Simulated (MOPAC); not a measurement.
# Run report: CH$_{4}$O$_{2}$Si, frequency calculation (part 1 of 2)

- system: CH$_{4}$O$_{2}$Si, SMILES CO[Si]O
- method: MNDO, closed shell (MOPAC 23.2.5)

The geometry was optimised with MNDO.

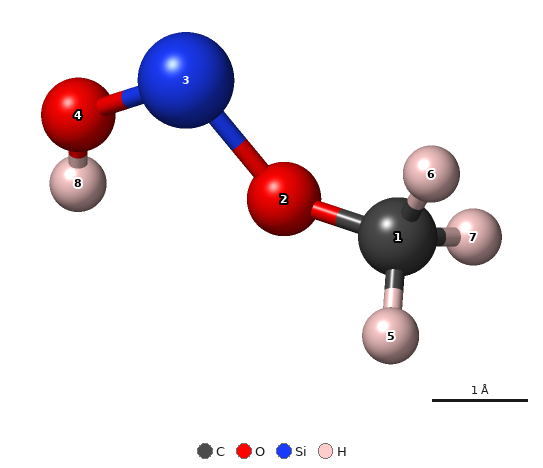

Figure 1. The input geometry (ball-and-stick view, seen at a tilt; atoms are numbered from 1 in the order of the input). Bond lengths as drawn: C–H 1.12 Å, C–O 1.37 Å, H–O 0.93 Å and O–Si 1.62 to 1.64 Å.

Input (mol.mop)
```
MNDO FORCE THERMO(298,398,100) THREADS=1 AUX(PRECISION=6)
CH4O2Si charge 0
CO[Si]O
C     -0.590677 +1     1.110937 +1    -0.285925 +1
O      0.027639 +1    -0.092193 +1    -0.102745 +1
Si     0.793680 +1    -0.826847 +1     1.153367 +1
O      1.183000 +1    -2.222855 +1     0.424305 +1
H     -0.114660 +1     1.675404 +1    -1.128229 +1
H     -0.546519 +1     1.765768 +1     0.623606 +1
H     -1.671730 +1     0.966076 +1    -0.541444 +1
H      0.995322 +1    -2.471915 +1    -0.455484 +1
```

Command:
```bash
mopac mol.mop
```

What the program printed
```
MOPAC v23.2.5
MNDO CALCULATION RESULTS

 *  MNDO       - The MNDO Hamiltonian to be used
 *  FORCE      - FORCE CALCULATION SPECIFIED
 *  THREADS=1  - MULTI-THREADING NOT USED
 *  AUX        - OUTPUT AUXILIARY INFORMATION
 *  THERMO     - THERMODYNAMIC QUANTITIES TO BE CALCULATED
MNDO FORCE THERMO(298,398,100) THREADS=1 AUX(PRECISION=6)
 CH4O2Si charge 0
 CO[Si]O
   ATOM   CHEMICAL          X               Y               Z
  NUMBER   SYMBOL      (ANGSTROMS)     (ANGSTROMS)     (ANGSTROMS)

     1       C         -0.59067700  *   1.11093700  *  -0.28592500  *
     2       O          0.02763900  *  -0.09219300  *  -0.10274500  *
     3      Si          0.79368000  *  -0.82684700  *   1.15336700  *
     4       O          1.18300000  *  -2.22285500  *   0.42430500  *
     5       H         -0.11466000  *   1.67540400  *  -1.12822900  *
     6       H         -0.54651900  *   1.76576800  *   0.62360600  *
     7       H         -1.67173000  *   0.96607600  *  -0.54144400  *
     8       H          0.99532200  *  -2.47191500  *  -0.45548400  *

          CARTESIAN COORDINATES

    NO.       ATOM           X           Y           Z

     1         C         -0.5907      1.1109     -0.2859
     2         O          0.0276     -0.0922     -0.1027
     3        Si          0.7937     -0.8268      1.1534
     4         O          1.1830     -2.2229      0.4243
     5         H         -0.1147      1.6754     -1.1282
     6         H         -0.5465      1.7658      0.6236
     7         H         -1.6717      0.9661     -0.5414
     8         H          0.9953     -2.4719     -0.4555

           Empirical Formula: C H4 O2 Si  =     8 atoms

      MOLECULAR POINT GROUP   :   Cs

      RHF CALCULATION, NO. OF DOUBLY OCCUPIED LEVELS = 12

          HEAT OF FORMATION =    -133.656282 KCALS/MOLE

          CARTESIAN COORDINATE DERIVATIVES

   NUMBER  ATOM         X            Y            Z

     1       C     -0.004462     0.004503    -0.001851
     2       O      0.013836    -0.005978     0.007223
     3      Si     -0.001579     0.002915    -0.014037
     4       O     -0.000610    -0.004521    -0.001249
     5       H      0.000473    -0.001929    -0.009694
     6       H     -0.008807    -0.001998     0.019218
     7       H      0.005581     0.004973    -0.009037
     8       H     -0.004432     0.002034     0.009427

 DIPOLE           X         Y         Z       TOTAL
 POINT-CHG.    -0.916     3.878    -0.014     3.985
 HYBRID        -0.212    -3.826     0.013     3.831
 SUM           -1.128     0.052    -0.001     1.129

          GRADIENT NORM =   0.03677

          MOLECULAR WEIGHT =   76.13

          ROTATIONAL CONSTANTS IN CM(-1)

          A =    0.73786722   B =    0.11865918   C =    0.10430659

           PRINCIPAL MOMENTS OF INERTIA IN UNITS OF 10**(-40)*GRAM-CM**2

          A =       37.9374   B =      235.9089   C =      268.3699

          ORIENTATION OF MOLECULE IN FORCE CALCULATION

    NO.       ATOM         X         Y         Z

     1          C      -2.0608   -0.4618   -0.0017
     2          O      -0.6957   -0.4618   -0.0017
     3         Si       0.4673    0.7008   -0.0017
     4          O       1.7762   -0.2577    0.0056
     5          H      -2.4557   -1.0199   -0.8890
     6          H      -2.4959    0.5714   -0.0347
     7          H      -2.4571   -0.9622    0.9189
     8          H       1.7927   -1.1910    0.0092

    FIRST DERIVATIVES WILL BE USED IN THE CALCULATION OF SECOND DERIVATIVES

          ESTIMATED TIME TO COMPLETE CALCULATION =        0.38 SECONDS

    FOR POINT-GROUP Cs   THERE ARE   2 UNIQUE SYMMETRY FUNCTIONS.

 STEP:   1 TIME =     0.00 SECS, INTEGRAL =      0.00 TIME LEFT: 172799.99
 STEP:   2 TIME =     0.01 SECS, INTEGRAL =      0.01 TIME LEFT: 172799.98
 STEP:   3 TIME =     0.00 SECS, INTEGRAL =      0.01 TIME LEFT: 172799.98
 STEP:   4 TIME =     0.00 SECS, INTEGRAL =      0.01 TIME LEFT: 172799.98
 STEP:   5 TIME =     0.01 SECS, INTEGRAL =      0.02 TIME LEFT: 172799.98
 STEP:   6 TIME =     0.00 SECS, INTEGRAL =      0.02 TIME LEFT: 172799.98
 STEP:   7 TIME =     0.01 SECS, INTEGRAL =      0.02 TIME LEFT: 172799.97
 STEP:   8 TIME =     0.00 SECS, INTEGRAL =      0.02 TIME LEFT: 172799.97
 STEP:   9 TIME =     0.01 SECS, INTEGRAL =      0.03 TIME LEFT: 172799.96
 STEP:  10 TIME =     0.00 SECS, INTEGRAL =      0.03 TIME LEFT: 172799.96
 STEP:  11 TIME =     0.00 SECS, INTEGRAL =      0.03 TIME LEFT: 172799.96
 STEP:  12 TIME =     0.01 SECS, INTEGRAL =      0.04 TIME LEFT: 172799.95
 STEP:  13 TIME =     0.00 SECS, INTEGRAL =      0.04 TIME LEFT: 172799.95
 STEP:  14 TIME =     0.00 SECS, INTEGRAL =      0.04 TIME LEFT: 172799.95
 STEP:  15 TIME =     0.01 SECS, INTEGRAL =      0.05 TIME LEFT: 172799.95
 STEP:  16 TIME =     0.00 SECS, INTEGRAL =      0.05 TIME LEFT: 172799.95
 STEP:  17 TIME =     0.00 SECS, INTEGRAL =      0.05 TIME LEFT: 172799.95
 STEP:  18 TIME =     0.01 SECS, INTEGRAL =      0.05 TIME LEFT: 172799.94
 STEP:  19                       INTEGRAL =      0.05 TIME LEFT: 172799.94
 STEP:  20                       INTEGRAL =      0.05 TIME LEFT: 172799.94
 STEP:  21                       INTEGRAL =      0.05 TIME LEFT: 172799.94
 STEP:  22 TIME =     0.00 SECS, INTEGRAL =      0.05 TIME LEFT: 172799.94
 STEP:  23 TIME =     0.01 SECS, INTEGRAL =      0.06 TIME LEFT: 172799.93
 STEP:  24 TIME =     0.00 SECS, INTEGRAL =      0.06 TIME LEFT: 172799.93

(To convert to Hartree/Bohr^2, multiply by (10^(-21) x N x a0^2)/(4.184 x 627.51) =  0.0642)

           FORCE MATRIX IN MILLIDYNES/ANGSTROM

                  C  1       O  2      Si  3       O  4       H  5       H  6
 ------------------------------------------------------------------------------
     C    1  17.164512
     O    2   8.068524  13.954933
    Si    3   0.768750   4.763636   8.646668
     O    4   0.133902   0.856380   5.470336  12.730409
     H    5   4.885132   1.087278   0.049193   0.018863   5.918087
     H    6   4.818184   1.022334   0.050438   0.015892   0.570095   5.865875
     H    7   4.880123   1.086493   0.051681   0.019154   0.574035   0.570593
     H    8   0.050121   0.072263   0.605146   9.126545   0.006274   0.005689

                  H  7       H  8
 ------------------------------
     H    7   5.918087
     H    8   0.006225   9.448199

          HEAT OF FORMATION =    -133.656282 KCALS/MOLE

          ZERO POINT ENERGY      37.173 KCAL/MOL

         NOTE: SYSTEM IS NOT A GROUND STATE, THEREFORE ZERO POINT
         ENERGY IS NOT MEANINGFULL. ZERO POINT ENERGY PRINTED
         DOES NOT INCLUDE THE  1 IMAGINARY FREQUENCIES

           NORMAL COORDINATE ANALYSIS (Total motion = 1 Angstrom)

   Root No.       1         2         3         4         5         6         7         8

                 1 A"      2 A"      1 A'      2 A'      3 A"      3 A'      4 A'      5 A'

                -278.5     114.1     143.8     364.3     485.5     810.3     908.0    1013.5

           1   -0.0000    0.0002   -0.0010   -0.0976    0.0000    0.0978   -0.0033   -0.0084
           2    0.0000   -0.0001   -0.0874   -0.0267   -0.0000    0.0364   -0.0062   -0.0078
           3    0.0051   -0.0905    0.0002   -0.0002   -0.0026    0.0000    0.0000    0.0000
           4   -0.0000   -0.0004   -0.0073   -0.0950    0.0001    0.0524   -0.0084    0.0013
           5    0.0000    0.0005    0.0935    0.0735   -0.0001    0.1257   -0.0136   -0.0139
           6    0.0210    0.1595   -0.0001   -0.0005   -0.0237   -0.0003    0.0000    0.0001
           7    0.0000   -0.0000    0.0323    0.0324   -0.0001   -0.0832    0.0641   -0.0686
           8   -0.0001   -0.0001    0.0409   -0.0547    0.0001   -0.0852   -0.0101    0.0807
           9   -0.0284    0.0080   -0.0003    0.0002    0.0260    0.0000    0.0002   -0.0005
          10   -0.0000    0.0002   -0.0420    0.1159    0.0002   -0.0161   -0.1422    0.0912
          11    0.0001   -0.0003   -0.0667    0.0511   -0.0003    0.0015    0.0308   -0.1195
          12    0.0216   -0.0725    0.0003    0.0002   -0.0735    0.0002   -0.0005    0.0007
          13   -0.0087    0.1657    0.0775   -0.0555   -0.0177    0.1973   -0.0292   -0.0382
          14    0.2545   -0.0116   -0.1546   -0.0626   -0.0002   -0.0356    0.0057    0.0217
          15   -0.1439   -0.1561    0.0056    0.0018    0.0062   -0.0036    0.0025   -0.0017
          16   -0.0006    0.0006   -0.1415   -0.1815   -0.0000   -0.0180    0.0048    0.0334
          17    0.0011   -0.0004   -0.1475   -0.0633    0.0000   -0.0158    0.0001    0.0135
          18    0.2745   -0.1846   -0.0001   -0.0003    0.0071   -0.0003    0.0001    0.0000
          19    0.0092   -0.1653    0.0770   -0.0556    0.0177    0.1971   -0.0291   -0.0382
          20   -0.2555    0.0112   -0.1544   -0.0624    0.0002   -0.0352    0.0056    0.0217
          21   -0.1420   -0.1569   -0.0044   -0.0017    0.0062    0.0048   -0.0026    0.0014
          22   -0.0001    0.0002   -0.1199    0.2224   -0.0018    0.1992    0.6985    0.5870
          23    0.0003   -0.0001   -0.0681    0.0540    0.0032    0.0100    0.0720   -0.0932
          24    0.0645   -0.0288    0.0005    0.0006    0.8297    0.0008    0.0012    0.0017

   Root No.       9        10        11        12        13        14        15        16

                 4 A"      6 A'      7 A'      5 A"      8 A'      9 A'     10 A'      6 A"

                1248.3    1249.6    1391.4    1396.4    1521.0    1591.1    3183.9    3199.8

           1   -0.0001    0.0150    0.0008    0.0001   -0.0144    0.1935    0.0043    0.0001
           2    0.0012   -0.0791   -0.0332   -0.0001    0.0022    0.0097   -0.0515   -0.0001
           3   -0.0765   -0.0009   -0.0000   -0.0482   -0.0000    0.0002    0.0001   -0.0552
           4    0.0001   -0.0047    0.0050   -0.0000    0.0768   -0.1232    0.0004   -0.0000
           5   -0.0009    0.0450   -0.0028    0.0000    0.0148   -0.0153   -0.0017    0.0000
           6    0.0369    0.0006   -0.0000    0.0021   -0.0000   -0.0004    0.0000   -0.0016
           7   -0.0000   -0.0026    0.0003    0.0000   -0.0060    0.0037    0.0001    0.0000
           8    0.0002   -0.0072   -0.0003   -0.0000   -0.0075    0.0073   -0.0001   -0.0000
           9    0.0013    0.0000    0.0000   -0.0012    0.0003    0.0003   -0.0001   -0.0002
          10    0.0001   -0.0016   -0.0009   -0.0000   -0.0031    0.0068    0.0000   -0.0000
          11    0.0001    0.0029   -0.0006   -0.0001    0.0004   -0.0012    0.0001   -0.0001
          12   -0.0008   -0.0002    0.0001    0.0009   -0.0003   -0.0001    0.0002    0.0002
          13   -0.3803   -0.1876    0.0712    0.1179   -0.2871   -0.1732    0.0785    0.1696
          14   -0.0023    0.1386    0.2810   -0.2095    0.0244    0.0377    0.0777    0.2301
          15    0.1166   -0.0268   -0.2065    0.0528    0.1085    0.1054    0.1745    0.3565
          16   -0.0083    0.3729   -0.2214   -0.0008   -0.2558   -0.2016   -0.2178    0.0001
          17   -0.0022    0.1030   -0.1061    0.0020   -0.1038   -0.1299    0.4859    0.0000
          18    0.0741    0.0022    0.0001    0.4540    0.0004    0.0004   -0.0027   -0.0285
          19    0.3877   -0.1730    0.0701   -0.1181   -0.2865   -0.1728    0.0790   -0.1714
          20   -0.0035    0.1388    0.2829    0.2096    0.0230    0.0363    0.0765   -0.2273
          21    0.1170    0.0299    0.2045    0.0504   -0.1102   -0.1072   -0.1748    0.3578
          22    0.0005   -0.0177   -0.0022   -0.0000   -0.0027   -0.0142   -0.0004   -0.0001
          23    0.0001    0.0021   -0.0007   -0.0001    0.0001   -0.0024    0.0003   -0.0001
          24   -0.0071   -0.0004    0.0001    0.0017   -0.0007   -0.0006    0.0003   -0.0001

   Root No.      17        18

                11 A'     12 A'

                3278.1    4103.6

           1    0.0227    0.0001
           2    0.0061    0.0001
           3    0.0003    0.0000
           4    0.0047   -0.0000
           5    0.0006   -0.0000
           6    0.0004    0.0000
           7   -0.0003   -0.0002
           8   -0.0002   -0.0006
           9   -0.0007    0.0000
          10    0.0000    0.0032
          11   -0.0001   -0.0581
          12    0.0006    0.0002
          13   -0.1178   -0.0002
          14   -0.1668   -0.0001
          15   -0.2814   -0.0002
          16   -0.1008   -0.0002
          17    0.2538   -0.0001
          18   -0.0022   -0.0000
          19   -0.1193   -0.0002
          20   -0.1625   -0.0001
          21    0.2835    0.0002
          22   -0.0007   -0.0453
          23   -0.0004    0.9391
          24    0.0016   -0.0037

           MASS-WEIGHTED COORDINATE ANALYSIS (NORMAL COORDINATES)

   Root No.       1         2         3         4         5         6         7         8

                 1 A"      2 A"      1 A'      2 A'      3 A"      3 A'      4 A'      5 A'

                -278.5     114.1     143.8     364.3     485.5     810.3     908.0    1013.5

           1   -0.0000    0.0007   -0.0049   -0.3718    0.0000    0.3474   -0.0116   -0.0284
           2    0.0003   -0.0005   -0.4161   -0.1018   -0.0001    0.1292   -0.0219   -0.0266
           3    0.0327   -0.3668    0.0009   -0.0007   -0.0099    0.0000    0.0001    0.0001
           4   -0.0003   -0.0017   -0.0400   -0.4177    0.0002    0.2151   -0.0341    0.0051
           5    0.0002    0.0024    0.5137    0.3230   -0.0004    0.5153   -0.0556   -0.0546
           6    0.1561    0.7461   -0.0007   -0.0021   -0.1056   -0.0013    0.0001    0.0003
           7    0.0004   -0.0002    0.2356    0.1887   -0.0004   -0.4518    0.3464   -0.3562
           8   -0.0012   -0.0003    0.2981   -0.3185    0.0006   -0.4630   -0.0548    0.4188
           9   -0.2792    0.0496   -0.0019    0.0012    0.1533    0.0001    0.0011   -0.0025
          10   -0.0003    0.0010   -0.2308    0.5093    0.0007   -0.0662   -0.5805    0.3571
          11    0.0009   -0.0013   -0.3666    0.2244   -0.0012    0.0060    0.1258   -0.4683
          12    0.1606   -0.3389    0.0018    0.0009   -0.3267    0.0007   -0.0020    0.0026
          13   -0.0161    0.1945    0.1069   -0.0612   -0.0197    0.2031   -0.0299   -0.0376
          14    0.4745   -0.0137   -0.2132   -0.0690   -0.0002   -0.0366    0.0058    0.0213
          15   -0.2683   -0.1833    0.0077    0.0020    0.0069   -0.0037    0.0025   -0.0017
          16   -0.0010    0.0008   -0.1952   -0.2003   -0.0000   -0.0185    0.0049    0.0328
          17    0.0020   -0.0004   -0.2035   -0.0698    0.0000   -0.0163    0.0001    0.0133
          18    0.5117   -0.2167   -0.0001   -0.0004    0.0079   -0.0003    0.0001    0.0000
          19    0.0172   -0.1941    0.1062   -0.0614    0.0197    0.2029   -0.0298   -0.0376
          20   -0.4763    0.0131   -0.2131   -0.0689    0.0002   -0.0362    0.0057    0.0214
          21   -0.2646   -0.1842   -0.0061   -0.0019    0.0070    0.0049   -0.0027    0.0014
          22   -0.0002    0.0002   -0.1655    0.2453   -0.0020    0.2050    0.7155    0.5771
          23    0.0005   -0.0001   -0.0939    0.0595    0.0036    0.0103    0.0737   -0.0916
          24    0.1202   -0.0338    0.0007    0.0006    0.9260    0.0008    0.0012    0.0017

   Root No.       9        10        11        12        13        14        15        16

                 4 A"      6 A'      7 A'      5 A"      8 A'      9 A'     10 A'      6 A"

                1248.3    1249.6    1391.4    1396.4    1521.0    1591.1    3183.9    3199.8
```

Timing: the MOPAC run behind this (8 atoms in its input) needed 0.1 s (wall time) on one thread of Arm Neoverse N1. The host was shared, so the time is rough.
